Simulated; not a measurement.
# Geometry relaxation, with input and output: BNH5Cl

BNH5Cl, computed with RKS PBE0-D4/def2-SVP.

The input holds or restrains some coordinates. It belongs to a series of runs on one base structure; here: pulled along the bonds that form and break, towards end B. Figures and captions count atoms from 1; the log counts them from 0 in places.

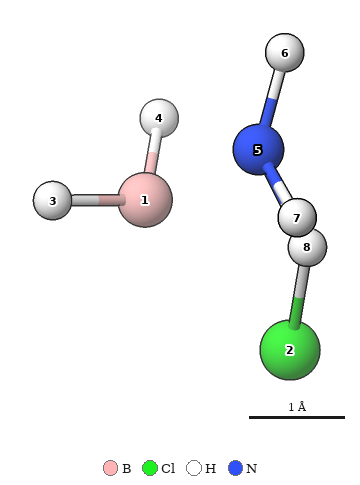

**Figure 1.** The input geometry (ball-and-stick view, seen at a tilt; atoms are numbered from 1 in the order of the input). Bond lengths as drawn: B–H 1.19 Å, Cl–H 1.38 Å and H–N 1.06 to 1.17 Å.

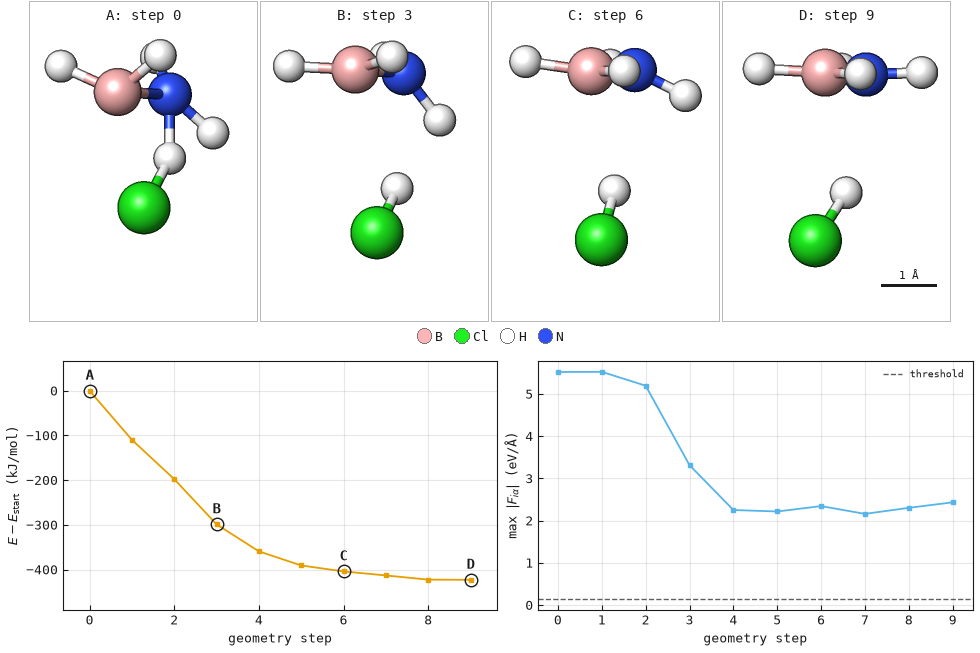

**Figure 2.** Frames of the restrained relaxation (ball-and-stick view, seen at a tilt) above the curves, on which the letters mark them (the first geometry is step 0 here and step 1 in the log).

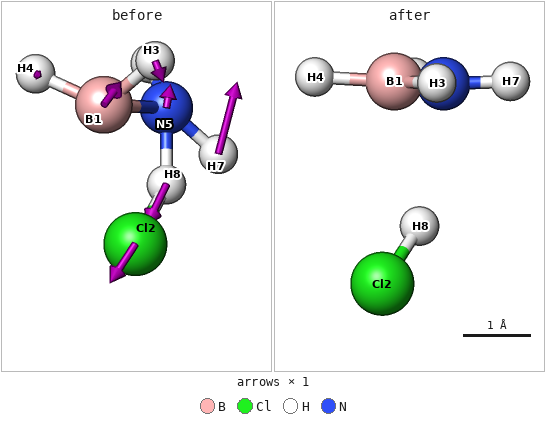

**Figure 3.** Before (left) and after (right) the restrained relaxation, at one scale (ball-and-stick view, seen at a tilt). The pink arrows give the displacements, at true length. Over 9 geometry steps the energy falls by 422.9 kJ/mol. The largest force component goes from 5.5 to 2.4 eV/Å. The atom that moves furthest after the best rigid fit is H7 (1.14 Å). By element the largest moves are H 1.14 Å, Cl 0.75 Å, B 0.58 Å, N 0.37 Å. Among the contacts that change: N5–H8 1.175 → 2.255 Å, B1–N5 1.850 → 1.472 Å, Cl2–H8 1.382 → 1.333 Å, N5–H6 1.060 → 1.012 Å. Bonds break: N5–H8 (1.17 → 2.26 Å). Among the angles that change: H3–B1–N5 97.0° → 117.2°, H4–B1–N5 101.2° → 118.9°, H6–N5–H7 120.0° → 114.5°. (Atoms are counted from 1 in the order of the input.)

These pictures come from the run below.

**Input file**
```yaml
crystal:
  periodic: [false, false, false]
  atoms:
    - { symbol: B, position_ang: [0.0, 0.0, 0.0] }
    - { symbol: Cl, position_ang: [0.0, 0.0, 2.21] }
    - { symbol: H, position_ang: [1.0305, 0.0, -0.595] }
    - { symbol: H, position_ang: [-1.0305, 0.0, -0.595] }
    - { symbol: "N", position_ang: [0.0773, -1.7539, 0.5833] }
    - { symbol: H, position_ang: [-0.441, -2.5119, 0.0539] }
    - { symbol: H, position_ang: [0.64, -2.0009, 1.4471] }
    - { symbol: H, position_ang: [0.0556, -1.2621, 1.6502] }
basis:
  gaussian: { orbitals: def2-SVP }
hamiltonian:
  xc: pbe0
  dispersion: d4
relax:
  f_tol: 0.15
  max_steps: 25
  restrain:
    - { distance: [0, 4], at: 1.55, k: 30.0 }
    - { distance: [7, 1], at: 1.37, k: 30.0 }
    - { distance: [0, 1], at: 3.06, k: 30.0 }
    - { distance: [7, 4], at: 2.26, k: 30.0 }
```

Launch command:
```bash
dft run input.yaml --threads 1 --pin off --max-ram 2048MiB --backend cpu --events-out ev --progress --plain --runs-dir out
```

**Log**
```
The last accepted step is kept in [file] (removed where the run ends without a failure and the disk answers)
Engine: dft, aarch64-unknown-linux-gnu
Functional definition: PBE0
  parameter a = 0.25
  parameter kappa = 0.804
  parameter beta = 0.06672455060314922
  exchange = (1 - a)*pbe_x(kappa = kappa, mu = beta*pi^2/3) + a*exact_x
  correlation = pbe_c(beta = beta)
773 factors; integrals over basis functions are off by at most 3.7e-4 eV
mean field evaluation 1: about -14749.8880 eV, gradient 4.6e1 eV
mean field evaluation 2: about -14743.6091 eV, gradient 6.8e1 eV
mean field evaluation 4: about -14754.2450 eV, gradient 1.4e0 eV
mean field evaluation 8: about -14754.2801 eV, gradient 3.7e-2 eV
mean field -14754.28015374 eV, -542.2097948397 hartree, gradient 3.1e-5 eV, S^2 0.000000; 0 other end points of the search recorded, 0 dependent functions left out
the calculation of the forces begins
reference -14754.28017527 eV, -542.2097956309 hartree; 17, 17 occupied and 54, 54 virtual orbitals, 773 factors
relax step   1: F+E_penalty+E_count = -14754.37893663 eV  Δ(F+E_penalty+E_count) = +0.000e0 eV  max|allowed force component| = 5.520e0 eV/Å  E_restraint = 29.84782525 eV  max|allowed force component, restraints' pulls added| = 3.491e1 eV/Å  Δτ_max = 0.0000 Å  (24 SCF iters, accepted)
  distance B 0 - N 4 = 1.8500 Å
  distance H 7 - Cl 1 = 1.3818 Å
  distance B 0 - Cl 1 = 2.2100 Å
  distance H 7 - N 4 = 1.1750 Å
these checks for a lower state are left out or cut short: starts, cluster_reference, orbital_swaps, neighbouring_geometries, increment
773 factors; integrals over basis functions are off by at most 8.6e-4 eV
mean field evaluation 16: about -14754.4398 eV, gradient 1.5e1 eV
mean field -14755.42086706 eV, -542.2517152808 hartree, gradient 9.8e-6 eV, S^2 0.000000; 0 other end points of the search recorded, 0 dependent functions left out
[... from here on the field's lines of each further geometry are left out, up to the last ...]
relax step   2: F+E_penalty+E_count = -14755.51686839 eV  Δ(F+E_penalty+E_count) = -1.138e0 eV  max|allowed force component| = 5.524e0 eV/Å  E_restraint = 14.38526524 eV  max|allowed force component, restraints' pulls added| = 2.198e1 eV/Å  Δτ_max = 0.1960 Å  (34 SCF iters, accepted)
relax step   3: F+E_penalty+E_count = -14756.42849495 eV  Δ(F+E_penalty+E_count) = -9.116e-1 eV  max|allowed force component| = 5.195e0 eV/Å  E_restraint = 4.41780253 eV  max|allowed force component, restraints' pulls added| = 1.282e1 eV/Å  Δτ_max = 0.1948 Å  (32 SCF iters, accepted)
relax step   4: F+E_penalty+E_count = -14757.47606946 eV  Δ(F+E_penalty+E_count) = -1.048e0 eV  max|allowed force component| = 3.313e0 eV/Å  E_restraint = 0.48041681 eV  max|allowed force component, restraints' pulls added| = 4.025e0 eV/Å  Δτ_max = 0.1948 Å  (28 SCF iters, accepted)
relax step   5: F+E_penalty+E_count = -14758.10223570 eV  Δ(F+E_penalty+E_count) = -6.262e-1 eV  max|allowed force component| = 2.251e0 eV/Å  E_restraint = 0.08157354 eV  max|allowed force component, restraints' pulls added| = 1.315e0 eV/Å  Δτ_max = 0.1943 Å  (28 SCF iters, accepted)
relax step   6: F+E_penalty+E_count = -14758.42933046 eV  Δ(F+E_penalty+E_count) = -3.271e-1 eV  max|allowed force component| = 2.216e0 eV/Å  E_restraint = 0.10019701 eV  max|allowed force component, restraints' pulls added| = 1.363e0 eV/Å  Δτ_max = 0.1948 Å  (28 SCF iters, accepted)
relax step   7: F+E_penalty+E_count = -14758.56768538 eV  Δ(F+E_penalty+E_count) = -1.384e-1 eV  max|allowed force component| = 2.344e0 eV/Å  E_restraint = 0.10370722 eV  max|allowed force component, restraints' pulls added| = 1.057e0 eV/Å  Δτ_max = 0.1999 Å  (28 SCF iters, accepted)
relax step   8: F+E_penalty+E_count = -14758.66076124 eV  Δ(F+E_penalty+E_count) = -9.308e-2 eV  max|allowed force component| = 2.160e0 eV/Å  E_restraint = 0.10631444 eV  max|allowed force component, restraints' pulls added| = 1.079e0 eV/Å  Δτ_max = 0.1947 Å  (28 SCF iters, accepted)
relax step   9: F+E_penalty+E_count = -14758.75766333 eV  Δ(F+E_penalty+E_count) = -9.690e-2 eV  max|allowed force component| = 2.303e0 eV/Å  E_restraint = 0.12116384 eV  max|allowed force component, restraints' pulls added| = 2.677e-1 eV/Å  Δτ_max = 0.2000 Å  (27 SCF iters, accepted)
the calculation of the forces begins
reference -14758.67609194 eV, -542.3713425888 hartree; 17, 17 occupied and 54, 54 virtual orbitals, 773 factors
relax step  10: F+E_penalty+E_count = -14758.76235716 eV  Δ(F+E_penalty+E_count) = -4.694e-3 eV  max|allowed force component| = 2.433e0 eV/Å  E_restraint = 0.11472549 eV  max|allowed force component, restraints' pulls added| = 9.856e-2 eV/Å  Δτ_max = 0.0864 Å  (28 SCF iters, accepted)
  distance B 0 - N 4 = 1.4715 Å
  distance H 7 - Cl 1 = 1.3325 Å
  distance B 0 - Cl 1 = 3.0677 Å
  distance H 7 - N 4 = 2.2552 Å
773 factors; integrals over basis functions are off by at most 6.1e-4 eV
mean field -14758.67606924 eV, -542.3713417548 hartree, gradient 1.1e-5 eV, S^2 0.000000; 1 other end points of the search recorded, 0 dependent functions left out
the calculation of the forces begins
reference -14758.67609194 eV, -542.3713425888 hartree; 17, 17 occupied and 54, 54 virtual orbitals, 773 factors
Total energy: -14758.76237986 eV, -542.3745136113 hartree
Atom 0 at     0.074533    -0.505521    -0.187040 Å, force     0.191401    -2.353389     0.532331 eV/Å
Atom 1 at    -0.271491     0.461938     2.703458 Å, force     0.126559    -0.901127    -0.265569 eV/Å
Atom 2 at     1.111135     0.105560    -0.237106 Å, force     0.007422     0.025663    -0.047947 eV/Å
Atom 3 at    -0.996909    -0.033971    -0.473087 Å, force     0.000029    -0.048360    -0.011406 eV/Å
Atom 4 at     0.143674    -1.916656     0.224355 Å, force    -0.150067     2.433341    -0.564753 eV/Å
Atom 5 at    -0.663167    -2.526711     0.214609 Å, force    -0.016830    -0.027863     0.003652 eV/Å
Atom 6 at     1.024317    -2.389119     0.385100 Å, force    -0.011873    -0.007366    -0.002857 eV/Å
Atom 7 at    -0.090191    -0.724322     2.124210 Å, force    -0.146641     0.879100     0.356549 eV/Å
Dipole moment:     0.064390    -0.639414    -0.118326 e Å
```

**Trajectory as extended XYZ (Å, eV, eV/Å), 10 frames, from step=1 to step=10**
```
8
Properties=species:S:1:pos:R:3:forces:R:3 step=1 energy=-14754.37894
B     0.0000    0.0000    0.0000    0.7662  -4.9053   1.5755
Cl    0.0000    0.0000    2.2100    0.1107   5.5199   1.5618
H     1.0305    0.0000   -0.5950    0.6070   1.3953   0.3648
H    -1.0305    0.0000   -0.5950   -0.6733   0.8109   0.4898
N     0.0773   -1.7539    0.5833   -0.0019  -0.9176  -2.5210
H    -0.4410   -2.5119    0.0539    0.8927   0.8412   1.5946
H     0.6400   -2.0009    1.4471    2.1304  -2.8635  -2.9294
H     0.0556   -1.2621    1.6502   -3.8318   0.1191  -0.1360
8
Properties=species:S:1:pos:R:3:forces:R:3 step=2 energy=-14755.51687
B     0.0084   -0.1131   -0.1140    0.2792  -5.5237   1.4078
Cl    0.0022    0.0554    2.3980    0.1286   1.4687   0.2871
H     1.0512    0.0161   -0.6046    1.1355   1.5477   0.0990
H    -1.0483    0.0084   -0.6008   -0.8776   0.8565   0.0686
N     0.1009   -1.7677    0.4462    1.3459   1.8715   1.7040
H    -0.4439   -2.5216    0.0457   -0.2565  -0.1121   0.4134
H     0.6442   -2.0154    1.3887    0.0556  -0.9962  -3.8782
H     0.0171   -1.1909    1.7952   -1.8107   0.8877  -0.1015
8
Properties=species:S:1:pos:R:3:forces:R:3 step=3 energy=-14756.42850
B     0.0128   -0.2454   -0.2244    0.3067  -5.1954   0.9882
Cl    0.0036    0.0914    2.5391    0.0174   0.0475   0.2369
H     1.0698    0.0396   -0.6042    0.9827   1.5704   0.1902
H    -1.0626    0.0209   -0.6024   -0.7034   0.6126  -0.2512
N     0.1534   -1.7712    0.3051    1.3299   1.5752   2.6658
H    -0.4590   -2.5286    0.0401   -0.6699   0.1046   0.2207
H     0.6272   -2.0114    1.3256   -0.5057   0.0296  -4.4156
H    -0.0134   -1.1241    1.9756   -0.7577   1.2556   0.3651
8
Properties=species:S:1:pos:R:3:forces:R:3 step=4 energy=-14757.47607
B     0.0251   -0.3851   -0.3106    0.6035  -2.7950   0.5367
Cl    0.0031    0.1416    2.6451   -0.0207  -0.2903   0.1707
H     1.0895    0.0849   -0.5858    0.0272   0.9336   0.3851
H    -1.0702    0.0261   -0.6078    0.0683  -0.0615  -0.2861
N     0.2129   -1.7971    0.2002   -0.0902   0.3953   2.0275
H    -0.4900   -2.5239    0.0541   -0.3470   0.5522   0.1305
H     0.6156   -1.9997    1.1994    0.0978   0.3266  -3.3134
H    -0.0541   -1.0758    2.1599   -0.3390   0.9392   0.3490
8
Properties=species:S:1:pos:R:3:forces:R:3 step=5 energy=-14758.10224
B     0.0487   -0.4446   -0.3218    0.4346  -2.2513   0.4460
Cl    0.0062    0.2052    2.6829   -0.1053  -0.9499  -0.0974
H     1.0768    0.1504   -0.5234   -0.0402   0.3423   0.4353
H    -1.0359   -0.0080   -0.6383    0.0777  -0.2316  -0.2748
N     0.2018   -1.8443    0.1697   -0.6169   1.5247   0.2919
H    -0.5670   -2.5082    0.0971   -0.1532   0.3558   0.1506
H     0.7220   -2.0354    1.0408    0.4820  -0.0610  -1.3154
H    -0.1207   -1.0440    2.2473   -0.0786   1.2710   0.3638
8
Properties=species:S:1:pos:R:3:forces:R:3 step=6 energy=-14758.42933
B     0.0519   -0.4562   -0.3091    0.3409  -2.2165   0.4102
Cl    0.0116    0.2314    2.6841   -0.1630  -0.9004  -0.0508
H     1.0753    0.1874   -0.4301   -0.2207  -0.0004   0.3377
H    -1.0243   -0.0458   -0.6923    0.1498  -0.1804  -0.1358
N     0.1599   -1.8502    0.1799    0.2037   1.9765   0.4186
H    -0.6308   -2.4858    0.1614   -0.0347   0.1468   0.1277
H     0.8544   -2.1002    0.9135   -0.3322   0.0211  -1.3630
H    -0.1661   -1.0095    2.2471    0.0563   1.1532   0.2554
8
Properties=species:S:1:pos:R:3:forces:R:3 step=7 energy=-14758.56768
B     0.0475   -0.4725   -0.2342    0.4075  -2.3440  -0.0987
Cl   -0.0164    0.3119    2.7369   -0.1886  -0.9553  -0.3175
H     1.0673    0.1720   -0.3319   -0.1483   0.0382   0.3323
H    -1.0248   -0.0668   -0.6207    0.0613  -0.0720  -0.0029
N     0.1664   -1.8943    0.1469    0.0283   2.0916   0.6222
H    -0.6415   -2.5111    0.1549    0.0818   0.1228   0.0699
H     0.9177   -2.2106    0.7843   -0.3695   0.0775  -1.0269
H    -0.1842   -0.8575    2.1185    0.1275   1.0412   0.4216
8
Properties=species:S:1:pos:R:3:forces:R:3 step=8 energy=-14758.66076
B     0.0625   -0.4943   -0.2584    0.2634  -2.1597   0.7701
Cl   -0.0564    0.3688    2.6943   -0.2061  -1.0627  -0.2834
H     1.0734    0.1804   -0.2268   -0.1970  -0.2036  -0.1138
H    -1.0188   -0.0578   -0.5825    0.1093  -0.1053  -0.1321
N     0.1474   -1.9049    0.1616    0.6962   1.9410   0.2997
H    -0.6688   -2.5089    0.2269    0.2276   0.0849  -0.0900
H     1.0033   -2.2853    0.6263   -1.0789   0.3634  -0.8548
H    -0.2107   -0.8268    2.1132    0.1855   1.1420   0.4043
8
Properties=species:S:1:pos:R:3:forces:R:3 step=9 energy=-14758.75766
B     0.0950   -0.4977   -0.2109   -0.1341  -2.3034   0.5673
Cl   -0.2212    0.4303    2.6979    0.0160  -0.9830  -0.2861
H     1.1113    0.1387   -0.2787    0.0936  -0.0130  -0.0429
H    -0.9995   -0.0495   -0.4596    0.0953  -0.0093  -0.0881
N     0.1569   -1.9075    0.1931   -0.0219   2.2544  -0.3255
H    -0.6644   -2.4964    0.2509   -0.0061   0.0093  -0.0703
H     1.0174   -2.3785    0.4499   -0.0291   0.0413  -0.1348
H    -0.1636   -0.7681    2.1120   -0.0137   1.0036   0.3804
8
Properties=species:S:1:pos:R:3:forces:R:3 step=10 energy=-14758.76236
B     0.0745   -0.5055   -0.1870    0.1914  -2.3534   0.5323
Cl   -0.2715    0.4619    2.7035    0.1266  -0.9011  -0.2656
H     1.1111    0.1056   -0.2371    0.0074   0.0257  -0.0479
H    -0.9969   -0.0340   -0.4731    0.0000  -0.0484  -0.0114
N     0.1437   -1.9167    0.2244   -0.1501   2.4333  -0.5648
H    -0.6632   -2.5267    0.2146   -0.0168  -0.0279   0.0037
H     1.0243   -2.3891    0.3851   -0.0119  -0.0074  -0.0029
H    -0.0902   -0.7243    2.1242   -0.1466   0.8791   0.3565
```

**Summary**

```tsv
quantity	value
outcome	converged under the restraints of the input
total energy	−14758.7624 eV
mean-field energy	−14758.6761 eV
largest force (length of the vector) at the end, held atoms and coordinates included	2.503 eV/Å
hardware	1 thread of Arm Neoverse V1, 24 GiB of memory available, shared host
wall time	29 s
peak memory	0.14 GiB
```
